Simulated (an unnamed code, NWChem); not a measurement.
# A small benchmark: dipole moment

8 molecules of light elements (H to F); the dipole moment in D, computed less measured. Shapes, held fixed at every level: PBE0-D4/def2-TZVP. No vibrational averaging. Dipoles are compared by magnitude; molecules under 1 D, whose direction can flip, are left out. Programs: unnamed code, NWChem 7.3.0. Measured values: NIST CCCBDB.

Levels: A = r2SCAN-D4/def2-TZVPP; B = B3LYP/6-31G* (spherical functions); C = PBE0/def2-SVP.

```tsv
molecule	measured	A	B	C
HNC (hydrogen isocyanide)	3.05	+0.09	-0.07	+0.10
CHF3 (trifluoromethane)	1.65	-0.15	-0.26	-0.11
C2H3N (acetonitrile)	3.92	+0.13	-0.13	-0.10
C2H3N (isocyanomethane)	3.85	+0.12	-0.21	+0.05
C2H3F3 (1,1,1-trifluoroethane)	2.32	-0.09	-0.31	-0.11
C2H4F2 (1,1-difluoroethane)	2.27	-0.13	-0.33	-0.13
C2H5N (N-methylmethanimine)	1.53	-0.10	-0.13	-0.09
C4H5N (pyrrole)	1.84	+0.10	+0.10	+0.19
```

(1) Which level does best on this set, which worst, and which err to one side?

Answers

(1) 
| level | kind | mean error | mean absolute error | worst case |
| --- | --- | --- | --- | --- |
| r2SCAN-D4/def2-TZVPP | meta-GGA | -0.004 | 0.114 | CHF3 |
| B3LYP/6-31G* (spherical functions) | global hybrid | -0.167 | 0.193 | C2H4F2 |
| PBE0/def2-SVP | global hybrid | -0.025 | 0.110 | C4H5N |

On this set PBE0/def2-SVP has the smallest mean absolute error and B3LYP/6-31G* (spherical functions) the largest. B3LYP/6-31G* (spherical functions) is too low in 7 of 8. The levels differ in basis as well as in method. The tabulated value of C4H5N is in doubt (older tables, estimates, or at odds with other calculations) and kept here. Over the 7 molecules whose values aren't doubted the mean absolute errors are A 0.116; B 0.206; C 0.099. The smallest two are near a tie. The set is small.

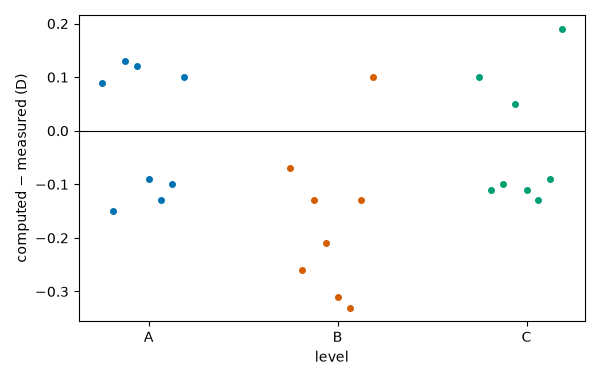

Errors of each level, one point a molecule.

Wall time of the runs: r2SCAN-D4/def2-TZVPP single point in the unnamed code (8 runs, 3 to 10 atoms), 0.55 to 4.1 s each on 2 to 4 threads; PBE0-D4/def2-TZVP vibrational analysis in the unnamed code (8 runs, 3 to 10 atoms), 2.4 s to 1.7 min each on 2 to 4 threads. They ran on various AMD EPYC, Arm Neoverse and Intel Xeon processors (where recorded). Some hosts were shared, and the unnamed code was a development build.
